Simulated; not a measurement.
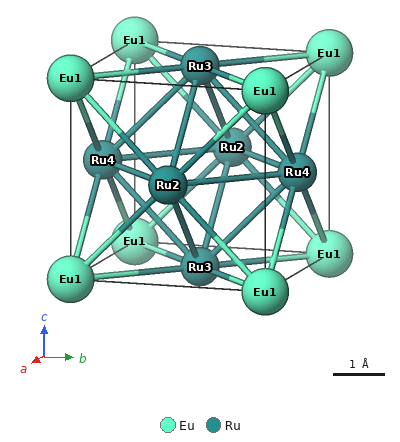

Figure 1. The structure as given in the input (ball-and-stick view of the cell of the calculation, seen slightly off an axis; atoms are numbered from 1 in the order of the input). An atom can appear more than once, as a periodic image. Near neighbours in the periodic cell (some may lie outside the picture): Eu has 12 Ru at 2.89 Å; Ru has 4 Eu at 2.89 Å and 8 Ru at 2.89 Å.

**Single-point calculation, with input and output: EuRu3**

The run: single-point calculation of EuRu3 (4 atoms in the cell). Method and program: DFT, PBE, plane waves, PAW, Ueff = 6 eV on Eu f.

The structure was built on a prototype by a generator; it need not be a known phase.

**The input**
```yaml
crystal:
  lattice:
    - [4.0869267262, 0.0, 0.0]
    - [0.0, 4.0869267262, 0.0]
    - [0.0, 0.0, 4.0869267262]
  atoms:
    - { symbol: EUx, position: [0.0, 0.0, 0.0], spin: 7.0 }
    - { symbol: Ru, position: [0.0, 0.5, 0.5] }
    - { symbol: Ru, position: [0.5, 0.5, 0.0] }
    - { symbol: Ru, position: [0.5, 0.0, 0.5] }
basis:
  ecutwfc: 420
  ecutrho_ratio: 4
kpoints:
  mp_grid: { grid: [8, 8, 8] }
hamiltonian:
  xc: pbe
  hubbard: { sites: [{ species: Eu, l: f, u_eff: 6.0 }] }
scf:
  occupations: { method: gaussian, width: 0.05 }
  max_iter: 100
output:
  forces: true
  stress: true
magnetization:
  spin_polarized: true
```

Hardware: 2 threads of Arm Neoverse V1, 24 GiB of memory available, shared host.

Launched with:
```bash
dft run input.yaml --threads 2 --pin off --max-ram 2662MiB --backend cpu --events-out ev --progress --plain --runs-dir out
```

**The program's output**
```
Error: YAML parse error: error: line 7 column 17: `EUx` is not an element symbol (H … Og, case-exact)
 --> <input>:7:17
  |
5 |     - [0.0, 0.0, 4.0869267262]
6 |   atoms:
7 |     - { symbol: EUx, position: [0.0, 0.0, 0.0], spin: 7.0 }
  |                 ^ `EUx` is not an element symbol (H … Og, case-exact)
8 |     - { symbol: Ru, position: [0.0, 0.5, 0.5] }
9 |     - { symbol: Ru, position: [0.5, 0.5, 0.0] }
  |
```

**Outcome**

| quantity | value |
| --- | --- |
| outcome | refused by the program |
| space group (tolerance 0.01 Å) | Pm-3m (221) |

The input was spoiled on purpose: an unknown element (`crystal.atoms[0].symbol`). The program refused the input: “YAML parse error: error: line 7 column 17: `EUx` is not an element symbol (H … Og, case-exact) --> <input>:7:17 | 5 | - [0.0, 0.0, 4.0869267262] 6 | atoms: 7 | - { symbol: EUx, position: [0.0, 0.0, 0.0], spin: 7.0 } | ^ `EUx` is not an element symbol (H … Og, case-exact) 8 | - { symbol: Ru, position: [0.0, 0.5, 0.5] } …”

Run time: the run behind this (4 atoms in its input) lasted 0.03 s of wall time on 2 threads of Arm Neoverse V1. The machine was shared, so the time is rough. The program was a development build.
